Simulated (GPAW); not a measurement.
# zinc-blende (GaP)₁₋ₓ(InP)ₓ at x = 0.5: the P K absorption edge, part 2 of 3

Aim: the P K edge in zinc-blende (GaP)₁₋ₓ(InP)ₓ at x = 0.5, one member of a composition series.

GPAW 26.7.0; X-ray absorption from dipole matrix elements to empty bands, plane-wave PAW LDA.

So far. Step 3 (The field without a hole): The mesh shows a gap of 0.71 eV. The excited electron is kept all the same, so that all members of the series, with or without a gap, are treated alike.

### Step 5. Spectrum with XCH, P atom 4

The holes are 8.0 Å apart. In GPAW the data set carries the hole's charge, so charge=0 means a charged cell and charge=-1 a neutral one. The excited electron is kept in the cell, where it fills the lowest empty states and screens the hole. After the field has converged, empty bands are computed with the density fixed and the dipole matrix elements are summed.

The absorber has 2 Ga at 2.39 Å and 2 In at 2.51 Å (distorted tetrahedral).

xas.py

```python
import numpy as np
from ase import Atoms
from ase.parallel import parprint, paropen
from gpaw import GPAW, PW, FermiDirac, Mixer, MixerDif, setup_paths
from gpaw.test import gen
setup_paths.insert(0, '.')
gen('P', name='fch1s', xcname='LDA', corehole=(1, 0, 1), write_xml=True)
from gpaw.mpi import world
world.barrier()

atoms = Atoms('InPGaPGaPInPGaPGaPInPInP',
    cell=[[0, 5.66, 5.66],
     [5.66, 0, 5.66],
     [5.66, 5.66, 0]],
    scaled_positions=[[0.0002499, 0.0017467, 0.0000484],
     [0.1291404, 0.1310231, 0.1297558],
     [0.9995827, 0.0009202, 0.5006734],
     [0.1333683, 0.1175627, 0.6158128],
     [0.9996619, 0.5021678, 0.999583],
     [0.1207348, 0.6210619, 0.1195386],
     [0.0007764, 0.5014983, 0.4996853],
     [0.1164723, 0.6352921, 0.6340759],
     [0.4999755, 0.9996421, 0.0003872],
     [0.6159686, 0.1153334, 0.1342301],
     [0.4986573, 0.0009469, 0.4995353],
     [0.6287406, 0.1121951, 0.6295035],
     [0.5011259, 0.4990516, 0.9995351],
     [0.6342282, 0.6341222, 0.1155665],
     [0.5007901, 0.4997942, 0.4998184],
     [0.6205695, 0.6407608, 0.6194816]],
    pbc=True)
atoms.calc = calc = GPAW(legacy_gpaw=True, mode=PW(400, force_complex_dtype=True), xc='LDA', setups={3: 'fch1s'},
    kpts={'size': (3, 3, 3), 'gamma': True}, occupations=FermiDirac(0.04),
    charge=-1, mixer=Mixer(0.1, 5, 50), maxiter=150,
    convergence={'density': 0.0001, 'eigenstates': 1e-6}, txt='scf.txt')
energy = atoms.get_potential_energy() + calc.get_reference_energy()
ef = calc.get_fermi_level()
out = dict(energy=energy, fermi=ef, forces=atoms.get_forces().tolist())
parprint(f'all-electron energy {energy:.4f} eV, Fermi level {ef:.4f} eV')
ev = np.array([[calc.get_eigenvalues(k, s) for k in range(len(calc.get_ibz_k_points()))] for s in range(calc.get_number_of_spins())])
out['homo'], out['lumo'], out['counts'] = ev[ev < ef].max(), ev[ev > ef].min(), sorted(set((ev < ef).sum((0, 2)).tolist()))
out['filled'] = (ev[:, 0] < ef).sum(1).tolist()

from ase.units import Ha
from gpaw.xas import dipole_matrix_elements
nb = int(calc.get_number_of_electrons() / 2) + 185
top, nb = nb, nb + 8 + nb // 12
nscf = calc.fixed_density(kpts={'size': (4, 4, 4), 'gamma': True}, nbands=nb,
    convergence={'bands': top, 'eigenstates': 5e-3}, maxiter=60, txt='nscf.txt')
cell = atoms.cell.array
ops = [cell.T @ U.T @ np.linalg.inv(cell.T) for U in nscf.wfs.kd.symmetry.op_scc]
filled = [52]  # bands filled in the ground state, by spin
E = np.arange(-6, 30, 0.1)
fwhm = np.interp(E, [4, 25], [0.9, 3.5])
Y, X, zero, highest = 0, 0, 1e9, 1e9
for spin in range(nscf.get_number_of_spins()):
    wfs = nscf.wfs
    mine = wfs.bd.get_slice()  # this rank's bands
    A = dipole_matrix_elements(wfs.setups[3])
    eps = np.zeros((wfs.kd.nibzkpts, nb))
    d = np.zeros((3, A.shape[1], wfs.kd.nibzkpts, nb), complex)
    for kpt in wfs.kpt_u:
        if kpt.s == spin and 3 in kpt.P_ani:
            eps[kpt.k, mine] = kpt.eps_n * Ha
            d[:, :, kpt.k, mine] = (kpt.weight * wfs.nspins / 2) ** 0.5 * np.inner(A, kpt.P_ani[3])
    world.sum(eps)
    world.sum(d)
    T = np.einsum('amkn,bmkn->abkn', d, d.conj()).real
    T = sum(np.einsum('ai,ijkn,bj->abkn', R, T, R) for R in ops) / len(ops)
    empty = np.ones_like(eps, bool) & (np.arange(nb) >= filled[spin])
    zero, highest = min(zero, eps[empty].min()), min(highest, eps[:, top - 1].min())
    lines = [(eps, T, empty)] if spin == 0 else lines + [(eps, T, empty)]
for eps, T, empty in lines:
    f = np.einsum('aakn->akn', T).reshape(3, -1)
    x = eps.ravel() - zero
    w = np.interp(x, E, fwhm) / 2.35482
    g = np.exp(-0.5 * ((E[:, None] - x) / w) ** 2) / (w * (2 * np.pi) ** 0.5)
    Y = Y + (f * empty.ravel()) @ g.T
    X = X + (f * ~empty.ravel()) @ g.T
out.update(E=E.round(2).tolist(), xas=Y.tolist(), xes=X.tolist(), zero=zero, valid=highest - zero, nk=len(eps), nb=nb)
for i in range(0, len(E), 10):
    parprint(f'{E[i]:7.2f}', *(f'{v:10.3e}' for v in Y[:, i]))
import json
with paropen('out.json', 'w') as f:
    json.dump(out, f)
```

The run is started by

```
OMP_NUM_THREADS=1 mpirun -n 4 gpaw python xas.py
```

Numbers of over 12 decimals in the logs are rounded to 6 here.

Output:

```text
Input parameters:
  charge: -1
  convergence: {density: 0.0001,
                eigenstates: 1e-06}
  kpts: {gamma: True,
         size: (3, 3, 3)}
  maxiter: 150
  mixer: {backend: pulay,
          beta: 0.1,
          method: separate,
          nmaxold: 5,
          weight: 50}
  mode: {ecut: 400.0,
         force_complex_dtype: True,
         name: pw}
  occupations: {fixmagmom: False,
                name: fermi-dirac,
                width: 0.04}
  setups: {3: fch1s}

Initialize ...

[... PAW data sets ...]

Reference energy: -922592.671408  # eV

Spin-paired calculation

[... convergence settings ...]
Symmetries present (total): 1
  [... symmetry matrices ...]

27 k-points: 3 x 3 x 3 Monkhorst-Pack grid
14 k-points in the irreducible part of the Brillouin zone
       k-points in crystal coordinates                weights
   0:     0.00000000    0.00000000    0.00000000          1/27
   1:     0.00000000    0.00000000    0.33333333          2/27
   2:     0.00000000    0.33333333   -0.33333333          2/27
   3:     0.00000000    0.33333333    0.00000000          2/27
   4:     0.00000000    0.33333333    0.33333333          2/27
   5:     0.33333333   -0.33333333   -0.33333333          2/27
   6:     0.33333333   -0.33333333    0.00000000          2/27
   7:     0.33333333   -0.33333333    0.33333333          2/27
   8:     0.33333333    0.00000000   -0.33333333          2/27
   9:     0.33333333    0.00000000    0.00000000          2/27
          ...
  13:     0.33333333    0.33333333    0.33333333          2/27

Wave functions: Plane wave expansion
  Cutoff energy: 400.000 eV
  Number of coefficients (min, max): 6573, 6615
  Pulay-stress correction: 0.000000 eV/Ang^3 (de/decut=0.000000)
  Using FFTW library
  Wavefunction extrapolation:
    Improved wavefunction reuse through dual PAW basis

Occupation numbers: Fermi-Dirac:
  width: 0.0400  # eV

Eigensolver
   Davidson(niter=2)

Densities:
  Coarse grid: 40*40*40 grid
  Fine grid: 80*80*80 grid
  Total Charge: 0.000000

Density mixing:
  Method: separate
  Backend: pulay
  Linear mixing parameter: 0.1
  old densities: 5
  Width of damping distribution: 1.1
  Damping of long wavelength oscillations: 50

[... Hamiltonian set-up ...]
Number of atoms: 16
Number of atomic orbitals: 84
Number of bands in calculation: 67
Number of valence electrons: 105
Bands to converge: occupied

... initialized

Initializing position-dependent things.

Density initialized from atomic densities
Creating initial wave functions:
  67 bands from LCAO basis set

                                   Ga

                             P
                   GP  Ga        In
                        In
                      P

             P             P
                 Ga
                  P    In
                    P

            P

       In

Atomic positions and initial magnetic moments

Positions:
   0 In     0.010160    0.001688    0.011301    ( 0.0000,  0.0000,  0.0000)
   1 P      1.476009    1.465352    1.472525    ( 0.0000,  0.0000,  0.0000)
   2 Ga     2.839020    8.491450    5.662846    ( 0.0000,  0.0000,  0.0000)
   3 P      4.150905    4.240365    1.420269    ( 0.0000,  0.0000,  0.0000)
   4 Ga     8.499910   11.315726    8.500356    ( 0.0000,  0.0000,  0.0000)
   5 P      4.191799    1.359947    4.198569    ( 0.0000,  0.0000,  0.0000)
   6 In     5.666699    2.832613    2.842875    ( 0.0000,  0.0000,  0.0000)
[...]
13 P      4.243238    4.243838    7.178863    ( 0.0000,  0.0000,  0.0000)
  14 In     5.657807    5.663444    5.663307    ( 0.0000,  0.0000,  0.0000)
  15 P      7.132972    7.018689    7.139129    ( 0.0000,  0.0000,  0.0000)

Unit cell:
           periodic     x           y           z      points  spacing
  1. axis:    yes    0.000000    5.660000    5.660000    40     0.1634
  2. axis:    yes    5.660000    0.000000    5.660000    40     0.1634
  3. axis:    yes    5.660000    5.660000    0.000000    40     0.1634

  Lengths:   8.004449   8.004449   8.004449
  Angles:   60.000000  60.000000  60.000000

Effective grid spacing dv^(1/3) = 0.1783

iter:   1   -96.454780
iter:   2   -93.863004   -1.51  -1.01
iter:   3   -90.797405   -1.17  -1.07
iter:   4   -90.965655   -2.05  -1.33
iter:   5   -90.568209   -2.19  -1.35
iter:   6   -90.514708   -2.45  -1.84
iter:   7   -90.488895   -3.26  -2.11
iter:   8   -90.491425c  -3.77  -2.70
iter:   9   -90.486506c  -4.17  -2.60
iter:  10   -90.486474c  -5.12  -3.06
iter:  11   -90.486404c  -6.15c -3.18
iter:  12   -90.486325c  -5.62  -3.31
iter:  13   -90.486322c  -6.59c -3.63
iter:  14   -90.486321c  -6.71c -3.67
iter:  15   -90.486321c  -6.91c -3.81
iter:  16   -90.486319c  -7.28c -3.90
iter:  17   -90.486319c  -7.87c -4.15c

Converged after 17 iterations.

Dipole moment: (-25.681148, -23.602841, -25.962713) |e|*Ang

Energy contributions relative to reference atoms: (reference = -922592.671408)

Kinetic:       +189.506052
Potential:     -175.542814
External:        +0.000000
XC:            -105.570163
Entropy (-ST):   -0.013796
Local:           +1.127504
SIC:             +0.000000
--------------------------
Free energy:    -90.493217
Extrapolated:   -90.486319

Showing only first 2 kpts
 Kpt  Band  Eigenvalues  Occupancy
  0    50      4.61235    2.00000
  0    51      4.65365    2.00000
  0    52      5.01020    2.00000
  0    53      5.73166    1.99994

  1    50      4.30149    2.00000
  1    51      4.33059    2.00000
  1    52      5.75200    1.99991
[...]
Fermi level: 6.15087

No gap
No difference between direct/indirect transitions

Forces in eV/Ang:
  0 In    0.48860    0.36825   -0.31382
  1 P     0.00935    0.02391    0.11934
  2 Ga   -0.36260   -0.49887   -0.43971
  3 P    -0.13911    0.00967   -0.01323
  4 Ga   -0.09889   -0.09769   -0.16051
  5 P    -0.08278    0.00218    0.03065
  6 In    0.44102   -0.29099    0.37213
[...]
13 P     0.02754    0.00575    0.01178
 14 In   -0.10399   -0.04024   -0.03990
 15 P    -0.00237   -0.02239   -0.13190
Scalar-relativistic atomic LDA calculation for P (Phosphorus, Z=15)
Core hole in 1s state (1s occupation: 1.0)
450 radial gridpoints.
|------------------------------------------------|
|------------------------------------------------|
[... the atom generator's iteration count ...]

Energy contributions:
-------------------------
Kinetic:     +261.768075
XC:           -17.966184
Potential:   -505.274962
-------------------------
Total:       -261.473071

state      eigenvalue         ekin         rmax
-----------------------------------------------
1s^1.0 :   -82.316117   109.824186        0.067
2s^2.0 :    -7.841975    17.549438        0.402
2p^6.0 :    -6.203561    17.373857        0.327
3s^2.0 :    -0.984498     2.880452        1.418
3p^3.0 :    -0.625684     2.280322        1.541
-----------------------------------------------
(units: Bohr and Hartree)

Generating PAW setup
Kinetic energy of the core from tauc = 249.749155
Cutoffs:
rc(s)=1.800
rc(p)=1.800
rc(d)=1.800
rc(vbar)=1.620
rc(comp)=1.800
rc(nct)=1.800

Kinetic energy of the core states: 249.166204
Charge: 1.0
Core electrons: 9.0
Valence electrons: 5.0
Pseudo-core charge: 0.082129
Shape function alpha=3.086
Pseudo-electron charge 5.474914
state    eigenvalue         norm
--------------------------------
3s(2) :    -0.984498     1.193424
*s    :     0.015502
3p(3) :    -0.625684     1.001979
*p    :     0.374316
*d    :     0.000000
--------------------------------

Diagonalizing with gridspacing h=0.050

state   all-electron     PAW
-------------------------------
3s:      -0.984498    -0.984928
3p:      -0.625684    -0.626173
*d:                   -0.152187
*f:                   -0.017358
-------------------------------
all-electron energy -922683.1577 eV, Fermi level 6.1509 eV
[...]
27.00  3.612e-06  3.358e-06  3.331e-06
  28.00  3.190e-06  2.945e-06  2.965e-06
  29.00  2.818e-06  2.552e-06  2.623e-06
```

Wall time 11 min (4 MPI ranks of Arm Neoverse N1, shared host); peak memory 0.78 GiB; 45 min of CPU time.

The P K spectrum, P atom 4, excited-electron core hole (neutral cell) (energy from the bottom of the conduction band, which holds the excited electron; intensity scaled to a mean of 1 over the first 20 eV):

```csv
E (eV),isotropic,ε ∥ x,ε ∥ y
-2.0,0.00,0.00,0.00
-0.5,0.00,0.00,0.00
1.0,0.89,0.93,0.86
2.5,1.51,1.58,1.48
4.0,2.16,2.09,2.19
5.5,1.03,1.00,1.05
7.0,1.39,1.41,1.39
8.5,1.04,1.03,1.05
10.0,0.65,0.67,0.65
11.5,0.77,0.77,0.76
13.0,0.98,0.98,0.98
14.5,0.93,0.91,0.93
16.0,0.81,0.80,0.81
17.5,0.69,0.69,0.69
19.0,0.67,0.66,0.67
20.5,0.74,0.72,0.75
22.0,0.76,0.72,0.78
23.5,0.84,0.82,0.85
25.0,0.95,0.99,0.94
26.5,0.94,0.99,0.92
```

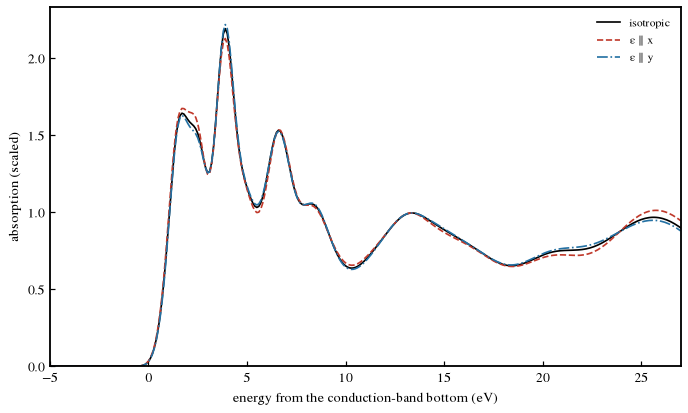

The P K edge, P atom 4, excited-electron core hole (neutral cell): main maxima at 1.7, 3.9 and 6.6 eV.

Main maxima below 24 eV (height): 1.7 eV (1.64), 3.9 eV (2.19), 6.6 eV (1.53) and 13.4 eV (1.00). A K edge sees empty p states on the absorber.

The total-energy difference is 2147.03 eV. One term is added: -15.84 eV, since the hole is spin-paired here and a spin-polarised one costs that much less in the free atom (computed apart). The photon energy is then 2131.19 eV. The functional leaves an error in such absolute values: in the free atom LDA prices this hole 8.5 eV below PBE (computed apart), and PBE is itself good to a few eV.

### Step 6. Cell without a hole, the energy reference

The absorbing element, whose data set is made anew, changes for the next run, so it gets a reference energy of its own.

scf.py

```python
import numpy as np
from ase import Atoms
from ase.parallel import parprint, paropen
from gpaw import GPAW, PW, FermiDirac, Mixer, MixerDif, setup_paths
from gpaw.test import gen
setup_paths.insert(0, '.')
gen('Ga', name='nch1s', xcname='LDA', corehole=(1, 0, 0), write_xml=True)
from gpaw.mpi import world
world.barrier()

atoms = Atoms('InPGaPGaPInPGaPGaPInPInP',
    cell=[[0, 5.66, 5.66],
     [5.66, 0, 5.66],
     [5.66, 5.66, 0]],
    scaled_positions=[[0.0002499, 0.0017467, 0.0000484],
     [0.1291404, 0.1310231, 0.1297558],
     [0.9995827, 0.0009202, 0.5006734],
     [0.1333683, 0.1175627, 0.6158128],
     [0.9996619, 0.5021678, 0.999583],
     [0.1207348, 0.6210619, 0.1195386],
     [0.0007764, 0.5014983, 0.4996853],
     [0.1164723, 0.6352921, 0.6340759],
     [0.4999755, 0.9996421, 0.0003872],
     [0.6159686, 0.1153334, 0.1342301],
     [0.4986573, 0.0009469, 0.4995353],
     [0.6287406, 0.1121951, 0.6295035],
     [0.5011259, 0.4990516, 0.9995351],
     [0.6342282, 0.6341222, 0.1155665],
     [0.5007901, 0.4997942, 0.4998184],
     [0.6205695, 0.6407608, 0.6194816]],
    pbc=True)
atoms.calc = calc = GPAW(legacy_gpaw=True, mode=PW(400, force_complex_dtype=True), xc='LDA', setups={2: 'nch1s'},
    kpts={'size': (3, 3, 3), 'gamma': True}, occupations=FermiDirac(0.02),
    charge=0, mixer=Mixer(0.1, 5, 50), maxiter=150,
    convergence={'density': 0.0001, 'eigenstates': 1e-6}, txt='scf.txt')
energy = atoms.get_potential_energy() + calc.get_reference_energy()
ef = calc.get_fermi_level()
out = dict(energy=energy, fermi=ef, forces=atoms.get_forces().tolist())
parprint(f'all-electron energy {energy:.4f} eV, Fermi level {ef:.4f} eV')
ev = np.array([[calc.get_eigenvalues(k, s) for k in range(len(calc.get_ibz_k_points()))] for s in range(calc.get_number_of_spins())])
out['homo'], out['lumo'], out['counts'] = ev[ev < ef].max(), ev[ev > ef].min(), sorted(set((ev < ef).sum((0, 2)).tolist()))
out['filled'] = (ev[:, 0] < ef).sum(1).tolist()
import json
with paropen('out.json', 'w') as f:
    json.dump(out, f)
```

The run is started by

```
OMP_NUM_THREADS=1 mpirun -n 4 gpaw python scf.py
```

Output:

```text
Input parameters:
  convergence: {density: 0.0001,
                eigenstates: 1e-06}
  kpts: {gamma: True,
         size: (3, 3, 3)}
  maxiter: 150
  mixer: {backend: pulay,
          beta: 0.1,
          method: separate,
          nmaxold: 5,
          weight: 50}
  mode: {ecut: 400.0,
         force_complex_dtype: True,
         name: pw}
  occupations: {fixmagmom: False,
                name: fermi-dirac,
[...]
4s(2) :    -0.336865     1.140380
*s    :     0.663135
4p(1) :    -0.100461     1.012264
*p    :     0.899539
*d    :     0.000000
--------------------------------

Diagonalizing with gridspacing h=0.050

state   all-electron     PAW
-------------------------------
4s:      -0.336865    -0.337024
4p:      -0.100461    -0.100552
*d:                    0.030615
*f:                    0.065359
-------------------------------
all-electron energy -924830.1919 eV, Fermi level 5.1135 eV
[key lines of the parts left out:]
Converged after 15 iterations.
Dipole moment: (-25.648833, -23.550983, -25.841574) |e|*Ang
Free energy:    -79.959315
Fermi level: 5.11355
```

Wall time 97 s (4 MPI ranks); peak memory 0.34 GiB.

Reference energy: -924830.192 eV with the cores included.

(Continued in part 3 of 3.)

[Banner, clock and machine lines of the logs are left out without a mark of their own.]

[Logs are printed without paths, hosts, clocks, repeated set-up lines and the standing remarks that a program may print on its own settings, such as how far it seeks lower states.]

[Hosts, paths, dates, database ids (printed as entryN), source tags and the programs' standing remarks are cut or masked in the printed files.]

[Lists of maxima count a maximum above −3 eV only where it reaches 4 % of the highest in the window and stands out from its surroundings by 2 % of it (1.5 % where it reaches 55 %); shoulders and weaker maxima are passed over, and of the rest the first, up to two pre-edge ones and the few strongest are named.]
